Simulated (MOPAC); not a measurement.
# One shape, several levels: CH5GaS (SMILES C[S][GaH2])

Wanted: a comparison of 3 runs (MNDO, PM6-D3H4, PM7) of CH5GaS. 

The calculation is run with MOPAC 23.2.5.

4 further runs of the same task are left out: 4 set aside as unsound or not needed.

## 1. The molecule

CH5GaS has 8 atoms, charge 0, and is taken as a singlet. As SMILES, `C[S][GaH2]`. Geometry: a GFN2-xTB relaxation, a rough one for these elements and not checked as a minimum.

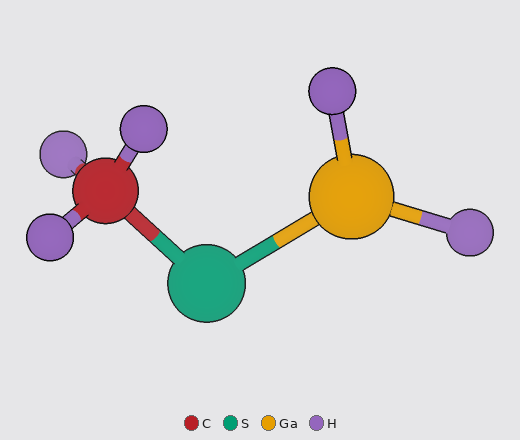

Viewed from a chosen angle; carbon red, sulfur teal, gallium amber, hydrogen purple.

## 2. Energy and gradient at MNDO (run 1)

ch5gas.mop

```
MNDO 1SCF BONDS DISP GRADIENTS AUX(PRECISION=6) THREADS=1
CH5GaS

C -0.676370 1 1.126080 1 -0.393200 1
S -1.264230 1 -0.532450 1 0.144500 1
Ga 0.721380 1 -1.456840 1 0.502250 1
H -0.949270 1 1.261060 1 -1.435470 1
H 0.408840 1 1.206860 1 -0.272580 1
H -1.177390 1 1.869700 1 0.218510 1
H 1.987350 1 -0.535600 1 0.269240 1
H 0.949690 1 -2.938810 1 0.966760 1
```

Command:

```sh
$ mopac ch5gas.mop
```

ch5gas.out:

```text
MOPAC v23.2.5
MNDO CALCULATION RESULTS
[...]
           Empirical Formula: C H5 S Ga  =     8 atoms
      MOLECULAR POINT GROUP   :   C1
[...]
     SCF FIELD WAS ACHIEVED
[...]
                              SUM =         74.50625 KCAL/MOL = FINAL HEAT OF FORMATION
          TOTAL ENERGY            =       -483.62799 EV
          ELECTRONIC ENERGY       =      -1217.11123 EV
          CORE-CORE REPULSION     =        733.48325 EV
          COSMO AREA              =        114.58 SQUARE ANGSTROMS
          COSMO VOLUME            =        101.16 CUBIC ANGSTROMS
          GRADIENT NORM           =        130.12092          =       46.00469 PER ATOM
          IONIZATION POTENTIAL    =          9.278258 EV
          HOMO LUMO ENERGIES (EV) =         -9.278 -1.459
          NO. OF FILLED LEVELS    =          9
          MOLECULAR WEIGHT        =        118.8455         POINT GROUP:  C1
[...]
                             CARTESIAN COORDINATES
   1    C       -0.676370000     1.126080000    -0.393200000
   2    S       -1.264230000    -0.532450000     0.144500000
   3   Ga        0.721380000    -1.456840000     0.502250000
   4    H       -0.949270000     1.261060000    -1.435470000
   5    H        0.408840000     1.206860000    -0.272580000
   6    H       -1.177390000     1.869700000     0.218510000
   7    H        1.987350000    -0.535600000     0.269240000
   8    H        0.949690000    -2.938810000     0.966760000
           Empirical Formula: C H5 S Ga  =     8 atoms
      MOLECULAR POINT GROUP   :   C1
[...]
              NET ATOMIC CHARGES AND DIPOLE CONTRIBUTIONS
  ATOM NO.   TYPE          CHARGE      No. of ELECS.   s-Pop       p-Pop
    1          C           0.021379        3.9786     1.23983     2.73879
    2          S          -0.353013        6.3530     1.83867     4.51434
    3         Ga           0.552757        2.4472     0.93060     1.51664
    4          H           0.011691        0.9883     0.98831
    5          H          -0.011771        1.0118     1.01177
    6          H           0.015561        0.9844     0.98444
    7          H          -0.136644        1.1366     1.13664
    8          H          -0.099960        1.1000     1.09996
 DIPOLE           X         Y         Z       TOTAL
 POINT-CHG.     2.065    -0.945     0.358     2.299
 HYBRID         0.859     0.889    -0.275     1.267
 SUM            2.924    -0.055     0.083     2.926
[...]
 * JOB ENDED NORMALLY *
[...]
```

It took 0.04 s on 1 thread of Arm Neoverse N1, shared host.

## 3. Energy and gradient at PM6-D3H4 (run 2)

input.mop

```
PM6-D3H4 1SCF BONDS GRADIENTS DISP THREADS=1 AUX(PRECISION=6)
CH5GaS charge 0

C     -0.676370 1     1.126080 1    -0.393200 1
S     -1.264230 1    -0.532450 1     0.144500 1
Ga     0.721380 1    -1.456840 1     0.502250 1
H     -0.949270 1     1.261060 1    -1.435470 1
H      0.408840 1     1.206860 1    -0.272580 1
H     -1.177390 1     1.869700 1     0.218510 1
H      1.987350 1    -0.535600 1     0.269240 1
H      0.949690 1    -2.938810 1     0.966760 1
```

Command:

```sh
$ mopac input.mop
```

input.out:

```text
MOPAC v23.2.5
PM6-D3H4 CALCULATION RESULTS
[...]
           Empirical Formula: C H5 S Ga  =     8 atoms
      MOLECULAR POINT GROUP   :   C1
[...]
     SCF FIELD WAS ACHIEVED
[...]
                              SUM =          4.96005 KCAL/MOL = FINAL HEAT OF FORMATION
          TOTAL ENERGY            =       -424.79437 EV
          ELECTRONIC ENERGY       =      -1170.08563 EV
          CORE-CORE REPULSION     =        745.29126 EV
          COSMO AREA              =        114.58 SQUARE ANGSTROMS
          COSMO VOLUME            =        101.16 CUBIC ANGSTROMS
          GRADIENT NORM           =         74.39602          =       26.30296 PER ATOM
          IONIZATION POTENTIAL    =          9.206426 EV
          HOMO LUMO ENERGIES (EV) =         -9.206 -0.784
          NO. OF FILLED LEVELS    =          9
          MOLECULAR WEIGHT        =        118.8455         POINT GROUP:  C1
[...]
                             CARTESIAN COORDINATES
   1    C       -0.676370000     1.126080000    -0.393200000
   2    S       -1.264230000    -0.532450000     0.144500000
   3   Ga        0.721380000    -1.456840000     0.502250000
   4    H       -0.949270000     1.261060000    -1.435470000
   5    H        0.408840000     1.206860000    -0.272580000
   6    H       -1.177390000     1.869700000     0.218510000
   7    H        1.987350000    -0.535600000     0.269240000
   8    H        0.949690000    -2.938810000     0.966760000
           Empirical Formula: C H5 S Ga  =     8 atoms
      MOLECULAR POINT GROUP   :   C1
[...]
              NET ATOMIC CHARGES AND DIPOLE CONTRIBUTIONS
  ATOM NO.   TYPE          CHARGE      No. of ELECS.   s-Pop       p-Pop       d-Pop
    1          C          -0.483040        4.4830     1.10539     3.37765
    2          S          -0.024157        6.0242     1.92937     3.99980     0.09499
    3         Ga          -0.329328        3.3293     1.34310     1.98623
    4          H           0.173658        0.8263     0.82634
    5          H           0.175457        0.8245     0.82454
    6          H           0.173914        0.8261     0.82609
    7          H           0.147142        0.8529     0.85286
    8          H           0.166355        0.8336     0.83364
 DIPOLE           X         Y         Z       TOTAL
 POINT-CHG.     1.307     0.658    -0.181     1.475
 HYBRID        -0.178     0.372    -0.125     0.431
 SUM            1.129     1.030    -0.306     1.559
[...]
 * JOB ENDED NORMALLY *
[...]
```

It took 0.04 s on 1 thread of Arm Neoverse N1, shared host.

## 4. Energy and gradient at PM7 (run 3)

job.mop

```
PM7 1SCF DISP GRADIENTS BONDS AUX(PRECISION=9) THREADS=1
CH5GaS, PM7

C -0.676370 1 1.126080 1 -0.393200 1
S -1.264230 1 -0.532450 1 0.144500 1
Ga 0.721380 1 -1.456840 1 0.502250 1
H -0.949270 1 1.261060 1 -1.435470 1
H 0.408840 1 1.206860 1 -0.272580 1
H -1.177390 1 1.869700 1 0.218510 1
H 1.987350 1 -0.535600 1 0.269240 1
H 0.949690 1 -2.938810 1 0.966760 1
```

Command:

```sh
$ mopac job.mop
```

job.out:

```text
MOPAC v23.2.5
PM7 CALCULATION RESULTS
[...]
           Empirical Formula: C H5 S Ga  =     8 atoms
      MOLECULAR POINT GROUP   :   C1
[...]
     SCF FIELD WAS ACHIEVED
[...]
                              SUM =         -4.28463 KCAL/MOL = FINAL HEAT OF FORMATION
          TOTAL ENERGY            =       -427.08783 EV
          ELECTRONIC ENERGY       =      -1161.89332 EV
          CORE-CORE REPULSION     =        734.80548 EV
          COSMO AREA              =        114.58 SQUARE ANGSTROMS
          COSMO VOLUME            =        101.16 CUBIC ANGSTROMS
          GRADIENT NORM           =         83.08259          =       29.37413 PER ATOM
          IONIZATION POTENTIAL    =          8.747694 EV
          HOMO LUMO ENERGIES (EV) =         -8.748  0.008
          NO. OF FILLED LEVELS    =          9
          MOLECULAR WEIGHT        =        118.8455         POINT GROUP:  C1
[...]
                             CARTESIAN COORDINATES
   1    C       -0.676370000     1.126080000    -0.393200000
   2    S       -1.264230000    -0.532450000     0.144500000
   3   Ga        0.721380000    -1.456840000     0.502250000
   4    H       -0.949270000     1.261060000    -1.435470000
   5    H        0.408840000     1.206860000    -0.272580000
   6    H       -1.177390000     1.869700000     0.218510000
   7    H        1.987350000    -0.535600000     0.269240000
   8    H        0.949690000    -2.938810000     0.966760000
           Empirical Formula: C H5 S Ga  =     8 atoms
      MOLECULAR POINT GROUP   :   C1
[...]
              NET ATOMIC CHARGES AND DIPOLE CONTRIBUTIONS
  ATOM NO.   TYPE          CHARGE      No. of ELECS.   s-Pop       p-Pop       d-Pop
    1          C          -0.456809        4.4568     1.07271     3.38410
    2          S          -0.310482        6.3105     1.90713     4.31136     0.09199
    3         Ga           0.216672        2.7833     1.19410     1.58923
    4          H           0.163052        0.8369     0.83695
    5          H           0.153366        0.8466     0.84663
    6          H           0.164641        0.8354     0.83536
    7          H           0.023684        0.9763     0.97632
    8          H           0.045875        0.9541     0.95412
 DIPOLE           X         Y         Z       TOTAL
 POINT-CHG.     3.182    -0.546     0.261     3.239
 HYBRID        -0.292     0.656    -0.227     0.753
 SUM            2.891     0.110     0.035     2.893
[...]
 * JOB ENDED NORMALLY *
[...]
```

Wall time 0.04 s (1 thread of Arm Neoverse N1, shared host).

## 5. Overview of the runs

| run | level | heat of formation (kcal/mol) | dipole moment (D) | HOMO energy (eV) | LUMO energy (eV) | wall time |
| --- | --- | --- | --- | --- | --- | --- |
| 1 | MNDO | 74.51 | 2.93 | -9.28 | -1.46 | 0.04 s |
| 2 | PM6-D3H4 | 4.96 | 1.56 | -9.21 | -0.78 | 0.04 s |
| 3 | PM7 | -4.28 | 2.89 | -8.75 | 0.01 | 0.04 s |

## 6. Outcome

| quantity | value |
| --- | --- |
| run 3: total energy | -15.69519 Eh |
| run 3: dipole moment | 2.89 D |
| run 3: HOMO energy | -8.75 eV |
| run 3: LUMO energy | 0.01 eV |
| run 3: HOMO–LUMO gap | 8.76 eV |
| run 3: dispersion energy | -0.58 kJ/mol |
| run 3: heat of formation at this unrelaxed shape | -4.3 kcal/mol |
| run 3: largest force on an atom | 3.005 eV/Å |

In words: The dipole moment (its size) runs from 1.56 D (PM6-D3H4) to 2.93 D (MNDO). The HOMO–LUMO gap runs from 7.82 eV (MNDO) to 8.76 eV (PM7). Force-field and semi-empirical energies have zeros of their own, so their totals don't compare. All runs together took 0.12 s, the longest 0.04 s.
